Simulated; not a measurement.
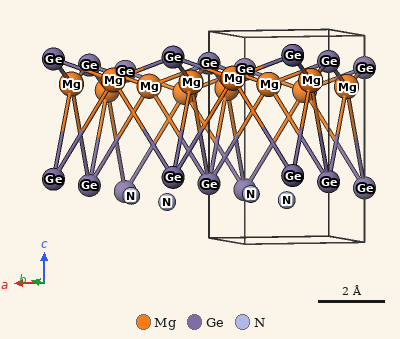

A crystal of Mg₂Ge₂N (a generated structure, set up in P4mm) (coarse preliminary run), before the relaxation. A ball-and-stick model of the cell of the calculation, repeated 2 × 2 × 1 with one cell outlined, seen from a free direction.

These are results of DFT PBE, scalar-relativistic, plane waves, PAW, not measurements.

The input:
```yaml
crystal:
  lattice:
    - [3.82279307, 0.0, 0.0]
    - [0.0, 3.82279307, 0.0]
    - [0.0, 0.0, 6.33734747]
  atoms:
    - { symbol: Mg, position: [0.5, 0.0, 0.7384915] }
    - { symbol: Mg, position: [0.0, 0.5, 0.7384915] }
    - { symbol: Ge, position: [0.0, 0.0, 0.2634409] }
    - { symbol: Ge, position: [0.0, 0.0, 0.84511092] }
    - { symbol: "N", position: [0.5, 0.5, 0.19367153] }
basis:
  ecutwfc: 420
kpoints:
  mp_grid: { grid: [4, 4, 4] }
hamiltonian:
  xc: pbe
scf:
  occupations: { method: gaussian, width: 0.1 }
  lower_state_search: "off"
output:
  forces: true
  stress: true
  eigenvalues: true
relax:
  adjacent_minimum: "off"
  f_tol: 0.04
  max_steps: 70
  cell: { stress_tol: 0.4 }
```

Command:
```bash
dft run input.yaml --threads 1 --pin off --max-ram 2560MiB --backend cpu --events-out ev --progress --plain --runs-dir out
```

Question: What does the optimiser find from here?

Answer: Over 13 accepted moves (15 points after the start) the energy falls by 2074 meV per atom. Largest force component: 8.2 eV/Å at the start, 0.038 eV/Å at the end. Pressure: 30.46 GPa at the start and 0.33 GPa at the end. The line search rejected the trial step at point 13 of the run, counted from 0. The SCF was repeated once at an unchanged geometry on a basis and grid sized afresh for the cell, which shifted the energy by 4.6 meV per atom at most. The largest move relative to the cell is that of N5, 2.37 Å along +c. By element the largest moves are N 2.37 Å, Mg 1.20 Å, Ge 0.26 Å. The drawn cell changes as follows: a = b 3.823 → 4.044 Å (+5.8 %), c 6.337 → 6.674 Å (+5.3 %); the volume changes by +17.9 %. Near-neighbour distances that change, for instance: Mg1–N5 3.946 → 2.023 Å, Mg1–Ge4 2.027 → 2.970 Å, Mg1–Ge3 3.566 → 2.986 Å, Ge3–Ge4 2.651 → 2.302 Å. New near contacts form: Mg1–N5 (3.95 → 2.02 Å), Mg2–N5 (3.95 → 2.02 Å). Among the angles between lasting bonds that change: Ge4–Mg1–Ge4 141.1° → 85.8°, Mg1–Ge4–Mg1 141.1° → 85.8°, Mg1–Ge4–Ge3 109.5° → 137.1°. The space group stays P4mm (No. 99).

History of the run:

| step | E − E(0), meV/atom | largest force component, eV/Å | pressure, GPa | volume, Å³/atom | note |
| --- | --- | --- | --- | --- | --- |
| 0 | 0.00 | 8.2020 | 30.46 | 18.522 |  |
| 1 | -710.85 | 4.5709 | 12.07 | 20.332 |  |
| 2 | -1072.92 | 1.8624 | 2.87 | 20.822 |  |
| 3 | -1300.35 | 1.8269 | -1.01 | 20.470 |  |
| 4 | -1471.55 | 2.3214 | -2.16 | 20.117 |  |
| 5 | -1609.19 | 2.4945 | -2.31 | 19.849 |  |
| 6 | -1731.10 | 2.3373 | -2.01 | 19.648 |  |
| 7 | -1837.77 | 1.9371 | -1.24 | 19.460 |  |
| 8 | -1924.71 | 1.4292 | 0.08 | 19.334 |  |
| 9 | -1986.12 | 0.7931 | 1.20 | 19.432 |  |
| 10 | -2027.23 | 0.4628 | 1.14 | 20.153 |  |
| 11 | -2054.39 | 0.3729 | 0.32 | 21.174 |  |
| 12 | -2067.07 | 0.3805 | -0.04 | 21.724 |  |
| 13 | -2066.74 | 0.5220 | -0.46 | 22.144 | rejected |
| 14 | -2069.77 | 0.0384 | 0.04 | 21.830 |  |
| 15 | -2074.33 | 0.0382 | 0.33 | 21.830 | same geometry, new basis |

Final geometry:

```
CELL_PARAMETERS angstrom
4.04395 0.00000 0.00000
0.00000 4.04395 0.00000
0.00000 0.00000 6.67435
ATOMIC_POSITIONS crystal
Mg 0.50000 0.00000 0.55830
Mg 0.00000 0.50000 0.55830
Ge 0.00000 0.00000 0.22919
Ge 0.00000 0.00000 0.88421
N 0.50000 0.50000 0.54921
```

The end point in the same view:

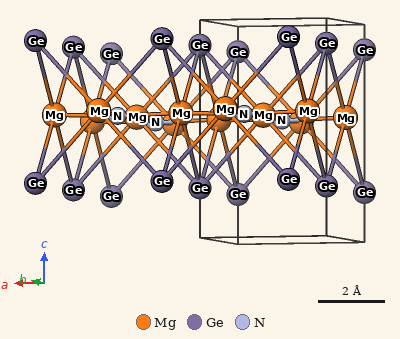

Limits of the set-up: the k-point mesh may be coarse for a cell with partly filled bands.

Timing: the PBE cell relaxation behind this (5 atoms in its input) took 1.8 min (wall time) on one thread of Intel Xeon at 2.7 GHz, with a peak memory of 0.4 GiB. The host was shared, so the time is rough. The program was a development build.
